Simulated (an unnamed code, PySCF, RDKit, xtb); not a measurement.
# [AlNH5O2]+: a search for the lowest isomer, part 2 of 2

Task: start from the formula [AlNH5O2]+ (charge +1), draw up candidate structures, narrow them down in stages, and characterise the one that lies lowest at 298.15 K.

xtb, the unnamed code and PySCF; isolated molecules.

## (11) c932a at CCSD(T)/def2-TZVP

The input, input.yaml:

```yaml
crystal:
  periodic: [false, false, false]
  atoms:
    - {symbol: Al, position_ang: [-0.636570, 0.272443, -1.494018]}
    - {symbol: "N", position_ang: [-0.772760, -0.492855, -3.054217]}
    - {symbol: O, position_ang: [-1.349027, 0.718307, -0.048624]}
    - {symbol: O, position_ang: [1.090503, 0.964227, -1.172198]}
    - {symbol: H, position_ang: [-1.640258, -0.922391, -3.393489]}
    - {symbol: H, position_ang: [-0.040935, -0.592474, -3.764005]}
    - {symbol: H, position_ang: [-2.216967, 0.643221, 0.378759]}
    - {symbol: H, position_ang: [1.271888, 1.417527, -0.316843]}
    - {symbol: H, position_ang: [1.899978, 0.961891, -1.727377]}
basis:
  gaussian:
    orbitals: def2-TZVP
total_charge: 1
magnetization:
  spin_polarized: false
  initial_magnetization: 0
correlation:
  method: ccsd_t
  frozen_orbitals: {Al: 5, "N": 1, H: 0, O: 1}
```

Started as:

```
$ dft run input.yaml --threads 2 --pin off --max-ram 4350MiB --events-out events.jsonl --progress --plain --runs-dir runs
```

Standard output, cut to the lines that bear on the results:

```text
Warning: RAYON_NUM_THREADS=2 ignored (pool sized by the plan → 2); use --threads N
Functional definition: HF
  name "HF"
[...]
1080 factors; integrals over basis functions are off by at most 1.5e-3 eV
[...]
mean field -12218.17775570 eV, -449.0097507435 hartree, gradient 4.8e-6 eV, S^2 0.000000; 0 other end points of the search recorded, 0 dependent functions left out
8 core orbitals not correlated: weight in the atoms' cores, before any rotation towards them, 1.000 or more for the frozen orbitals, at most 0.000 for the correlated occupied ones
reference -12218.17775570 eV, -449.0097507435 hartree; 12, 12 occupied and 140, 140 virtual orbitals, 1080 factors
second order -20.63129830 eV of doubles, -0.00000000 eV of singles
cycle   1  -20.63435785 eV  change   -3.1e-3 eV  update   8.4e-2
[...]
cycle   9  -21.12793486 eV  change   -9.0e-6 eV  update   1.7e-5
perturbative correction -0.68684251 eV, -0.0252409967 hartree
Total energy: -12239.99253307 eV, -449.8114290254 hartree
```

Wall time 9.6 s (2 threads of Intel Xeon 6975P-C (Granite Rapids), shared host); peak memory 1.3 GiB.

## (12) Free energies and the winner

Energies in kcal/mol from c174a; G adds the thermal terms to the CCSD(T)/def2-TZVP energy. The columns left of the relaxed level are at the tight-binding geometries, except for labels with r, relaxed at the screening level.

```tsv
label	SMILES	spin	r2SCAN-D4/def2-SVP	BLYP-D3(BJ)/def2-SVP	HF/def2-TZVP	MP2/def2-TZVP	CCSD(T)/def2-TZVP	G	share at equilibrium	T1
c174a	[NH3+][Al]([OH])[OH]	singlet	0.0	0.0	0.0	0.0	0.0	0.0	100.0 %	0.012
c932a	[NH2][Al]([OH])[OH2+]	singlet	23.6	21.9	21.3	22.5	22.3	21.6	< 0.1 %	0.011
c861ar	O[NH2+][AlH][OH]	singlet	92.0	87.6	100.3	101.5	96.7	96.0	< 0.1 %	0.012
```

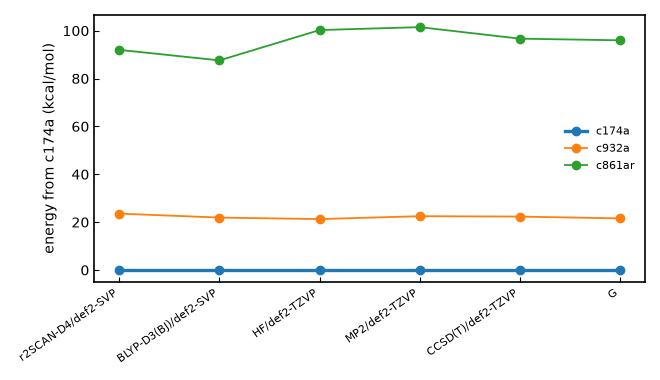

The finalists at each level, measured from c174a.

Lowest found: c174a, `[NH3+][Al]([OH])[OH]`, a singlet of point group C1. Bond lengths: Al1–N2 1.967 Å, Al1–O3 1.673 Å, Al1–O4 1.672 Å, N2–H5 1.037 Å, N2–H6 1.037 Å, N2–H7 1.037 Å, O3–H8 0.972 Å, O4–H9 0.972 Å. Some angles: N2–Al1–O3 105.2°, N2–Al1–O4 105.4°, O3–Al1–O4 149.4°, Al1–N2–H5 112.3°, Al1–N2–H6 112.7°, Al1–N2–H7 112.4°, Al1–O3–H8 135.3°, Al1–O4–H9 135.4°, H5–N2–H6 105.8°, H5–N2–H7 107.5°.

```xyz
9

Al   -0.0630    0.9219   -1.6589
N    -0.7021   -0.9340   -1.5302
O    -1.4153    1.8713   -1.3985
O     1.5704    0.8052   -1.9985
H    -1.7064   -1.0218   -1.7722
H    -0.6063   -1.3244   -0.5738
H    -0.1749   -1.5772   -2.1493
H    -1.5922    2.8262   -1.3612
H     2.2939    1.4380   -2.1422
```

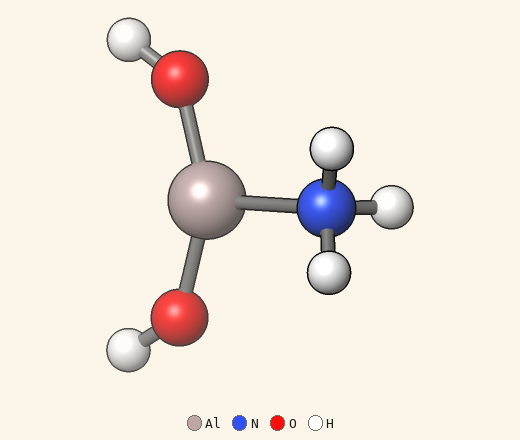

The lowest structure found, seen from a chosen angle (aluminium light grey, nitrogen blue, oxygen red, hydrogen white).

## (13) Density, orbitals and dipole (PBE0/def2-TZVPD)

The input, input.yaml:

```yaml
crystal:
  periodic: [false, false, false]
  atoms:
    - symbol: Al
      position_ang: [-0.063008, 0.921939, -1.658861]
    - symbol: "N"
      position_ang: [-0.702089, -0.933956, -1.530217]
    - symbol: O
      position_ang: [-1.415346, 1.871305, -1.398458]
    - symbol: O
      position_ang: [1.570439, 0.805193, -1.998515]
    - symbol: H
      position_ang: [-1.706420, -1.021831, -1.772152]
    - symbol: H
      position_ang: [-0.606317, -1.324407, -0.573805]
    - symbol: H
      position_ang: [-0.174859, -1.577189, -2.149334]
    - symbol: H
      position_ang: [-1.592204, 2.826246, -1.361222]
    - symbol: H
      position_ang: [2.293897, 1.438015, -2.142249]
basis:
  gaussian: {orbitals: def2-TZVPD}
total_charge: 1
hamiltonian: {xc: {name: PBE0}}
output: {forces: true, orbitals: {seedname: orbitals}}
```

Started as:

```
$ dft run input.yaml --threads 2 --pin off --max-ram 4350MiB --events-out events.jsonl --progress --plain --runs-dir runs
```

Standard output, cut to the lines that bear on the results:

```text
Warning: RAYON_NUM_THREADS=2 ignored (pool sized by the plan → 2); use --threads N
Functional definition: PBE0
  name "PBE0"
[...]
1096 factors; their error is unknown
[...]
mean field -12253.59884843 eV, -450.3114518921 hartree, gradient 6.3e-5 eV, S^2 0.000000; 0 other end points of the search recorded, 0 dependent functions left out
[...]
reference -12253.59888949 eV, -450.3114534012 hartree; 20, 20 occupied and 185, 185 virtual orbitals, 1096 factors
[...]
Atom 4 at    -1.706420    -1.021831    -1.772152 Å, force     0.616084     0.079580     0.151954 eV/Å
Atom 5 at    -0.606317    -1.324407    -0.573805 Å, force    -0.058339     0.242764    -0.595882 eV/Å
Atom 6 at    -0.174859    -1.577189    -2.149334 Å, force    -0.307023     0.413108     0.380939 eV/Å
Atom 7 at    -1.592204     2.826246    -1.361222 Å, force     0.201268    -0.760845    -0.039897 eV/Å
Atom 8 at     2.293897     1.438015    -2.142249 Å, force    -0.622870    -0.465610     0.125728 eV/Å
Dipole moment:    -0.177262    -0.526968     0.053549 e Å
```

It took 2.7 s on 2 threads of Intel Xeon 6975P-C (Granite Rapids), shared host.

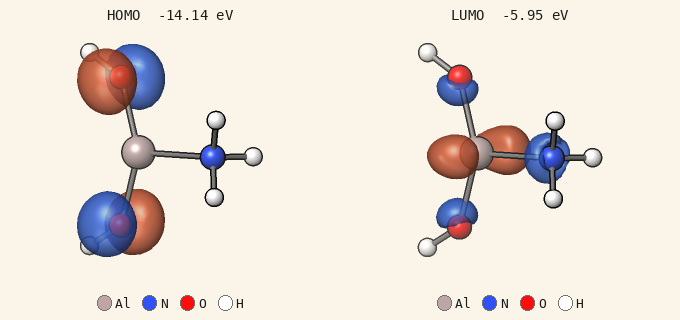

Frontier orbitals of this run, surfaces at ±0.2 Å^-3/2.

## (14) Frequencies after a tight-binding relaxation (GFN2-xTB)

The input, start.xyz:

```xyz
9
c174a
Al    -0.063008     0.921939    -1.658861
N     -0.702089    -0.933956    -1.530217
O     -1.415346     1.871305    -1.398458
O      1.570439     0.805193    -1.998515
H     -1.706420    -1.021831    -1.772152
H     -0.606317    -1.324407    -0.573805
H     -0.174859    -1.577189    -2.149334
H     -1.592204     2.826246    -1.361222
H      2.293897     1.438015    -2.142249
```

Started as:

```
$ xtb start.xyz --gfn 2 --ohess tight --chrg 1
```

Standard output, cut to the lines that bear on the results:

```text
[...]
         ::                     SUMMARY                     ::
         :::::::::::::::::::::::::::::::::::::::::::::::::::::
         :: total energy             -14.389110541603 Eh    ::
         :: gradient norm              0.000061925909 Eh/a0 ::
         :: HOMO-LUMO gap              5.042939620082 eV    ::
         ::.................................................::
         :: SCC energy               -14.523500371969 Eh    ::
         :: -> isotropic ES            0.171787637194 Eh    ::
         :: -> anisotropic ES         -0.005209458411 Eh    ::
         :: -> anisotropic XC         -0.003539176728 Eh    ::
         :: -> dispersion             -0.002818996570 Eh    ::
         :: repulsion energy           0.134389830366 Eh    ::
         :: add. restraining           0.000000000000 Eh    ::
         :: total charge               1.000000000000 e     ::
         :::::::::::::::::::::::::::::::::::::::::::::::::::::
[...]
          | TOTAL ENERGY              -14.389110541603 Eh   |
          | TOTAL ENTHALPY            -14.318845789492 Eh   |
          | TOTAL FREE ENERGY         -14.357335606585 Eh   |
          | GRADIENT NORM               0.000061820537 Eh/α |
[...]
```

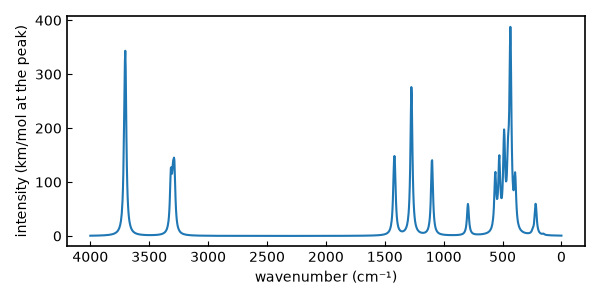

Harmonic infrared spectrum, unscaled, lines broadened by 10 cm⁻¹.

## (15) Electronic excitations (TD-CAM-B3LYP/def2-SVPD)

An in-house driver calls PySCF's response routines at TD-CAM-B3LYP/def2-SVPD; it has no typed input.

Standard output:

```text
coarse grid: 7960 points
cycle   1  E = -450.0066212517  dE =  4.599e-01  |g| = 9.700e-01  |ddm| = 4.000e+00
cycle   2  E = -449.8281332109  dE =  1.785e-01  |g| = 1.398e+00  |ddm| = 3.488e+00
cycle   3  E = -450.1946669317  dE = -3.665e-01  |g| = 4.553e-02  |ddm| = 1.997e+00
cycle   4  E = -450.1951679974  dE = -5.011e-04  |g| = 1.198e-02  |ddm| = 1.927e-01
cycle   5  E = -450.1951980859  dE = -3.009e-05  |g| = 5.633e-03  |ddm| = 3.646e-02
cycle   6  E = -450.1952048610  dE = -6.775e-06  |g| = 1.137e-03  |ddm| = 6.111e-03
final grid: 72160 points
cycle   7  E = -450.2664604492  dE = -2.277e-05  |g| = 4.007e-03  |ddm| = 3.804e-02
cycle   8  E = -450.2664600510  dE =  3.982e-07  |g| = 4.362e-03  |ddm| = 7.892e-03
cycle   9  E = -450.2664638500  dE = -3.799e-06  |g| = 2.205e-04  |ddm| = 3.476e-03
cycle  10  E = -450.2664638528  dE = -2.815e-09  |g| = 2.264e-04  |ddm| = 5.618e-04
cycle  11  E = -450.2664638622  dE = -9.421e-09  |g| = 1.234e-05  |ddm| = 2.828e-04
cycle  12  E = -450.2664638623  dE = -7.822e-11  |g| = 2.769e-06  |ddm| = 3.294e-05
converged SCF energy = -450.2664638623

Static polarisability (au): isotropic 35.120, principal 30.139 36.045 39.175

Singlet excitations
state   eV       nm        f      main configurations
  1   6.9557    178.2   0.00002   H->L 0.91
  2   7.2968    169.9   0.04959   H-1->L 0.87
  3   7.5600    164.0   0.10639   H-2->L 0.91
  4   8.0187    154.6   0.05118   H-3->L 0.88
  5   8.2699    149.9   0.00001   H-1->L+1 0.98
  6   8.6696    143.0   0.10597   H->L+1 0.79
  7   9.0846    136.5   0.01813   H-3->L+1 0.91
  8   9.1029    136.2   0.00998   H-2->L+1 0.82

Triplet excitations (Tamm-Dancoff, eV): 6.6060 6.7852 6.9667
```

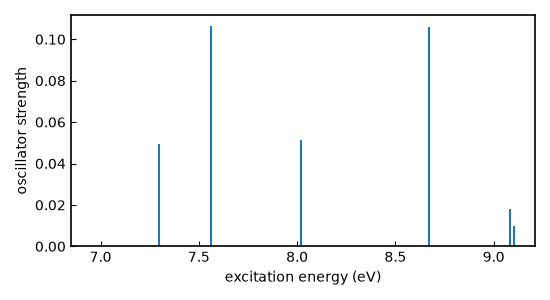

Vertical excitations as sticks.

The roots found:

```tsv
excited state	energy (eV)	strength
1	6.956	0.0000
2	7.297	0.0496
3	7.560	0.1064
4	8.019	0.0512
5	8.270	0.0000
6	8.670	0.1060
7	9.085	0.0181
8	9.103	0.0100
```

## (16) NMR shieldings (GIAO PBE0/pcSseg-1)

An in-house driver calls PySCF's response routines at GIAO PBE0/pcSseg-1; it has no typed input.

Standard output:

```text
coarse grid: 7960 points
cycle   1  E = -449.9365327476  dE =  5.192e-01  |g| = 1.047e+00  |ddm| = 2.605e+00
cycle   2  E = -449.5655598591  dE =  3.710e-01  |g| = 1.736e+00  |ddm| = 1.486e+00
cycle   3  E = -450.1354880732  dE = -5.699e-01  |g| = 8.289e-02  |ddm| = 1.008e+00
cycle   4  E = -450.1367292867  dE = -1.241e-03  |g| = 3.605e-02  |ddm| = 7.813e-02
cycle   5  E = -450.1369714359  dE = -2.421e-04  |g| = 9.634e-03  |ddm| = 2.252e-02
cycle   6  E = -450.1369898269  dE = -1.839e-05  |g| = 1.251e-03  |ddm| = 6.171e-03
cycle   7  E = -450.1369900908  dE = -2.639e-07  |g| = 2.207e-04  |ddm| = 9.003e-04
final grid: 72160 points
cycle   8  E = -450.1740280813  dE = -1.575e-05  |g| = 9.572e-03  |ddm| = 1.176e-02
cycle   9  E = -450.1740063695  dE =  2.171e-05  |g| = 1.462e-02  |ddm| = 1.205e-02
cycle  10  E = -450.1740447282  dE = -3.836e-05  |g| = 7.576e-04  |ddm| = 7.242e-03
cycle  11  E = -450.1740448277  dE = -9.949e-08  |g| = 1.797e-04  |ddm| = 4.489e-04
cycle  12  E = -450.1740448337  dE = -5.955e-09  |g| = 1.939e-05  |ddm| = 9.728e-05
cycle  13  E = -450.1740448337  dE = -4.263e-11  |g| = 3.471e-06  |ddm| = 1.251e-05
converged SCF energy = -450.1740448337

GIAO shielding tensors (ppm)
atom      isotropic    diamagn.    paramagn.     s11        s22        s33       span
  0 Al     485.999     794.237    -308.238    415.402    423.958    618.637    203.235
  1 N      242.145     317.305     -75.160    232.316    240.519    253.599     21.283
  2 O      305.552     388.547     -82.995    264.603    290.109    361.944     97.341
  3 O      305.980     388.642     -82.661    265.052    290.410    362.479     97.428
  4 H       27.743      25.840       1.902     20.845     23.429     38.954     18.109
  5 H       27.703      30.989      -3.286     21.673     22.676     38.760     17.087
  6 H       27.740      25.775       1.966     20.921     23.360     38.940     18.019
  7 H       27.592      28.609      -1.018     19.525     20.198     43.051     23.526
  8 H       27.598      28.652      -1.054     19.536     20.196     43.061     23.526
```

Isotropic shieldings, averaged over atoms that the bond graph makes equivalent (absolute, not shifts):

```tsv
atoms	shielding (ppm)
Al1	486.0
N2	242.1
O3, O4	305.8
H5, H6, H7	27.73
H8, H9	27.59
```

## (17) One electron fewer at the same geometry (PBE0/def2-TZVPD)

Edit input.yaml of step 13 so:

```diff
@@ -22,5 +22,9 @@
 basis:
-  gaussian: {orbitals: def2-TZVPD}
-total_charge: 1
-hamiltonian: {xc: {name: PBE0}}
-output: {forces: true, orbitals: {seedname: orbitals}}
+  gaussian:
+    orbitals: def2-TZVPD
+total_charge: 2
+magnetization:
+  spin_polarized: true
+  initial_magnetization: 1
+hamiltonian:
+  xc: pbe0
```

Started as:

```
$ dft run input.yaml --threads 2 --pin off --max-ram 4350MiB --events-out events.jsonl --progress --plain --runs-dir runs
```

Standard output, cut to the lines that bear on the results:

```text
Warning: RAYON_NUM_THREADS=2 ignored (pool sized by the plan → 2); use --threads N
Functional definition: PBE0
  name "PBE0"
[...]
1096 factors; their error is unknown
[...]
mean field -12237.10774458 eV, -449.7054150039 hartree, gradient 8.7e-6 eV, S^2 0.768217; 4 other end points of the search recorded, 0 dependent functions left out
reference -12237.10778033 eV, -449.7054163174 hartree; 20, 19 occupied and 185, 186 virtual orbitals, 1096 factors
Total energy: -12237.10778033 eV, -449.7054163174 hartree
```

Wall time 12 s (2 threads of Intel Xeon 6975P-C (Granite Rapids), shared host); peak memory 0.74 GiB.

Difference from the parent: 16.49 eV.

## (18) One electron more at the same geometry (PBE0/def2-TZVPD)

The input, input.yaml:

```yaml
crystal:
  periodic: [false, false, false]
  atoms:
    - {symbol: Al, position_ang: [-0.063008, 0.921939, -1.658861]}
    - {symbol: "N", position_ang: [-0.702089, -0.933956, -1.530217]}
    - {symbol: O, position_ang: [-1.415346, 1.871305, -1.398458]}
    - {symbol: O, position_ang: [1.570439, 0.805193, -1.998515]}
    - {symbol: H, position_ang: [-1.706420, -1.021831, -1.772152]}
    - {symbol: H, position_ang: [-0.606317, -1.324407, -0.573805]}
    - {symbol: H, position_ang: [-0.174859, -1.577189, -2.149334]}
    - {symbol: H, position_ang: [-1.592204, 2.826246, -1.361222]}
    - {symbol: H, position_ang: [2.293897, 1.438015, -2.142249]}
basis:
  gaussian:
    orbitals: def2-TZVPD
magnetization:
  spin_polarized: true
  initial_magnetization: 1
hamiltonian:
  xc: pbe0
scf:
  lower_state_search: "off"
```

Started as:

```
$ dft run input.yaml --threads 2 --pin off --max-ram 4350MiB --events-out events.jsonl --progress --plain --runs-dir runs
```

Standard output, cut to the lines that bear on the results:

```text
Warning: RAYON_NUM_THREADS=2 ignored (pool sized by the plan → 2); use --threads N
Functional definition: PBE0
  name "PBE0"
[...]
1096 factors; their error is unknown
[...]
mean field -12258.05658455 eV, -450.4752706731 hartree, gradient 5.5e-6 eV, S^2 0.752211; 0 other end points of the search recorded, 0 dependent functions left out
reference -12258.05663634 eV, -450.4752725764 hartree; 21, 20 occupied and 184, 185 virtual orbitals, 1096 factors
Total energy: -12258.05663634 eV, -450.4752725764 hartree
Checks for a lower state left out: stability, starts, cluster_reference, orbital_swaps, neighbouring_geometries, increment
```

Run time: 2.6 s. Hardware: 2 threads of Intel Xeon 6975P-C (Granite Rapids), shared host.

Parent less the species with the added electron: 4.46 eV.

## (19) The triplet at the same geometry (PBE0/def2-TZVPD)

Edit input.yaml of step 18 so:

```diff
@@ -15,8 +15,7 @@
     orbitals: def2-TZVPD
+total_charge: 1
 magnetization:
   spin_polarized: true
-  initial_magnetization: 1
+  initial_magnetization: 2
 hamiltonian:
   xc: pbe0
-scf:
-  lower_state_search: "off"
```

Started as:

```
$ dft run input.yaml --threads 2 --pin off --max-ram 4350MiB --events-out events.jsonl --progress --plain --runs-dir runs
```

Standard output, cut to the lines that bear on the results:

```text
Warning: RAYON_NUM_THREADS=2 ignored (pool sized by the plan → 2); use --threads N
Functional definition: PBE0
  name "PBE0"
[...]
1096 factors; their error is unknown
[...]
mean field -12247.27456552 eV, -450.0790387819 hartree, gradient 5.4e-6 eV, S^2 2.010922; 6 other end points of the search recorded, 0 dependent functions left out
reference -12247.27462944 eV, -450.0790411311 hartree; 21, 19 occupied and 184, 186 virtual orbitals, 1096 factors
Total energy: -12247.27462944 eV, -450.0790411311 hartree
```

It took 13 s on 2 threads of Intel Xeon 6975P-C (Granite Rapids), shared host; peak memory 0.75 GiB.

It lies 6.32 eV above the singlet.

## (20) Stability of the closed-shell solution (PBE0/def2-SVP)

The input, geometry.xyz:

```xyz
9

Al    -0.063008     0.921939    -1.658861
N     -0.702089    -0.933956    -1.530217
O     -1.415346     1.871305    -1.398458
O      1.570439     0.805193    -1.998515
H     -1.706420    -1.021831    -1.772152
H     -0.606317    -1.324407    -0.573805
H     -0.174859    -1.577189    -2.149334
H     -1.592204     2.826246    -1.361222
H      2.293897     1.438015    -2.142249
```

The input, job.py:

```python
from pyscf import gto, dft

molecule = gto.M(
    atom='geometry.xyz',
    spin=0,
    verbose=3,
    charge=1,
    basis='def2-svp',
    max_memory=3100,
)

myscf = dft.RKS(molecule, xc='pbe0')
myscf = myscf.density_fit(auxbasis='def2-universal-jkfit')
myscf.max_cycle = 100
myscf.grids.level = 3
myscf.kernel()
if not myscf.converged:
    myscf = myscf.newton().run(myscf.mo_coeff, myscf.mo_occ)

energy = myscf.e_tot
print('E = %.10f Eh' % energy)
mo_i, mo_e, stable_i, stable_e = myscf.stability(internal=True, external=True, return_status=True)
print('stable: internal', stable_i, 'external', stable_e)
```

Started as:

```
$ OMP_NUM_THREADS=2 python job.py
```

Standard output:

```text
converged SCF energy = -449.968584721498
E = -449.9685847215 Eh
<class 'pyscf.df.df_jk.DFRKS'> wavefunction is stable in the internal stability analysis
<class 'pyscf.df.df_jk.DFRKS'> wavefunction is stable in the real -> complex stability analysis
<class 'pyscf.df.df_jk.DFRKS'> wavefunction is stable in the RHF/RKS -> UHF/UKS stability analysis
stable: internal True external True
```

## (21) Outcome

The summary covers parts 1 to 2.

| quantity | value |
| --- | --- |
| lowest structure found | [NH3+][Al]([OH])[OH], singlet, C1 |
| next finalist | [NH2][Al]([OH])[OH2+], singlet, 21.6 kcal/mol higher in G |
| share at equilibrium, among the finalists | 100.0 % |
| funnel | 49 starts, 27 minima at GFN2-xTB, 7 screening runs, 1 rescued, 3 relaxed, 3 ranked |
| harmonic wavenumbers, lowest and highest (BLYP-D3(BJ)/def2-SVP) | 13 and 3788 cm⁻¹ |
| rotational constants, same geometry | 0.2166, 0.1775, 0.09913 cm⁻¹ |
| HOMO energy (PBE0/def2-TZVPD) | -14.14 eV |
| LUMO energy (PBE0/def2-TZVPD) | -5.95 eV |
| HOMO–LUMO gap (PBE0/def2-TZVPD) | 8.19 eV |
| lowest excitation (TD-CAM-B3LYP/def2-SVPD) | 6.96 eV (f = 0.000) |
| strongest of the states computed, same level | 7.56 eV (f = 0.106) |
| lowest triplet excitation, same level, Tamm-Dancoff | 6.61 eV |
| vertical ionisation energy | 16.49 eV |
| vertical recombination energy (electron added) | 4.46 eV |
| vertical triplet less singlet | +6.32 eV |

In words: The lowest structure found is `[NH3+][Al]([OH])[OH]`. The margin of 21.6 kcal/mol over the next finalist is beyond the usual error of the last level; it says nothing of structures that weren't ranked. r2SCAN-D4/def2-SVP, BLYP-D3(BJ)/def2-SVP, HF/def2-TZVP and MP2/def2-TZVP already put its bonding pattern lowest among the structures in one piece. The search is not exhaustive (a finite list of starts, one conformer a finalist), so a lower isomer can't be ruled out. Patterns outside the rules of the enumeration were met only by chance.
